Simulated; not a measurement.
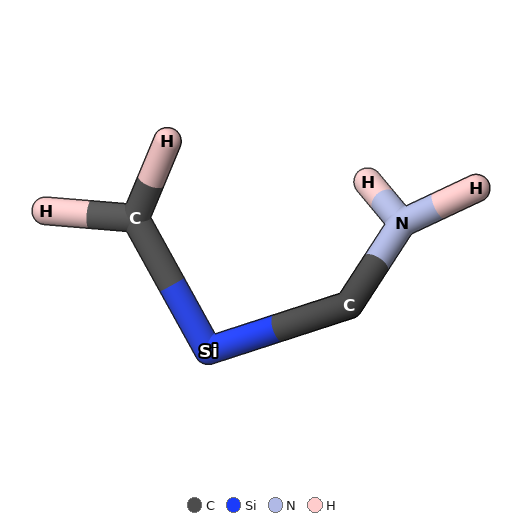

Charge −1, singlet. Computed geometry: PBE0-D4/def2-TZVPD optimisation. No frequency run is at hand to confirm it as a minimum. Method: RKS PBE-D4/def2-TZVPPD.

### Estimate the dispersion correction.

−19.2 kJ/mol.

A run of the PBE-D4/def2-TZVPPD calculation behind this (8 atoms in its input) took 2.7 s of wall time on 2 threads of Arm Neoverse V2. The host was shared, so the time is rough. The program was a development build.
